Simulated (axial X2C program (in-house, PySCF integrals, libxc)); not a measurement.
## Run report: HsMg⁻, relativistic diatomic calculation

System: HsMg⁻, single determinant with Ω = 3/2.
Method: r2SCAN0, two-component X2C with atomic mean-field Coulomb and Gaunt terms, Hs dyall-av3z, Mg dyall-av3z (cores contracted) (axial X2C program (in-house, PySCF integrals, libxc)).

The input:
```
{"zs": [108, 12], "q": -1, "bas": ["dyall-av3z", "dyall-av3z"], "levels": ["PBE0", "HF", "r2SCAN0", "TPSS"], "cc": false, "r0": 2.73, "npts": 10, "nst": 2, "ntry": 6}
```

The line is the task of a batch: nuclear charges, charge, bases, the levels to run, a first guess of the distance and further settings. This report covers r2SCAN0 with spin-orbit coupling. The log is that of the reference distance 2.693 Å.

Launched within a batch (the task file carries these settings):
```bash
python <driver script> task.json out
```

Log:
```
two-component X2C + atomic mean field  r2SCAN0
basis functions 307  fitting functions 1340  grid points 5082
iter        total energy     max residual
   1     -42974.282490727     8.92e-01
   2     -42974.291500575     8.26e-03
   3     -42974.290428758     6.10e-03
   4     -42974.291962620     2.07e-03
   5     -42974.292251879     7.47e-04
   6     -42974.292378211     7.42e-04
   7     -42974.292497829     5.94e-04
   8     -42974.292641901     3.95e-04
   9     -42974.292686992     2.24e-04
  10     -42974.292703003     7.14e-05
  11     -42974.292705547     3.62e-05
  12     -42974.292706297     2.13e-05
  13     -42974.292706708     1.10e-05
  14     -42974.292706789     6.75e-06
  15     -42974.292706814     4.19e-06
  16     -42974.292706822     2.60e-06
  17     -42974.292706826     1.57e-06
  18     -42974.292706829     6.96e-07
  19     -42974.292706829     2.93e-07
converged
one-electron -58378.00024557  Coulomb 15886.23310678  exact exchange -167.74692820  xc functional -514.84452489  nuclear repulsion 254.66530462  atomic mean-field constant -54.59941957
```

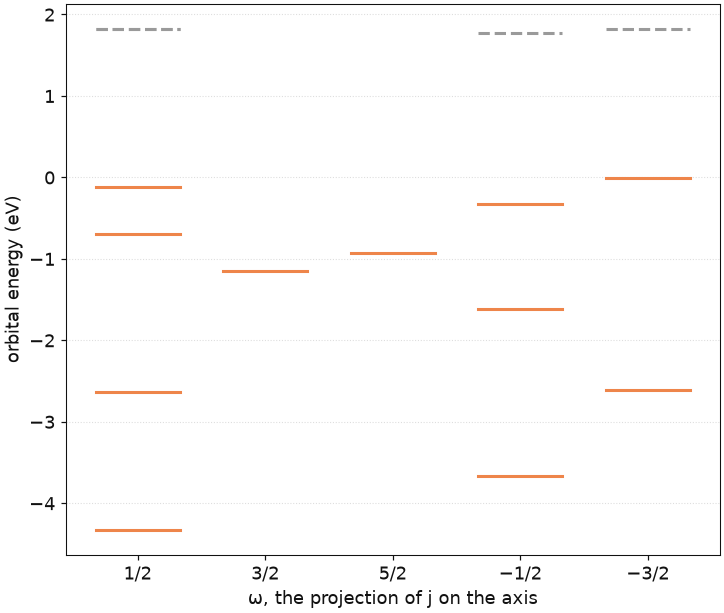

Fig. 1: Orbital energies near the frontier at 2.69 Å, filled (solid) and empty (dashed). The highest filled spinor (−3/2; 84 % Hs d, 11 % Mg p) lies at −0.01 eV, the lowest empty one (−1/2; 86 % Hs p, 12 % Mg s) at 1.77 eV.

What the run reported:

| quantity | value |
| --- | --- |
| outcome | not converged in a step after the SCF shown |
| hardware | 1 thread of Arm Neoverse N1, 54 GiB of memory available, shared host |
| wall time | 9.2 s |

Diagnosis:

The SCF whose log is shown converged, but a later step did not. The run therefore gave no full result.
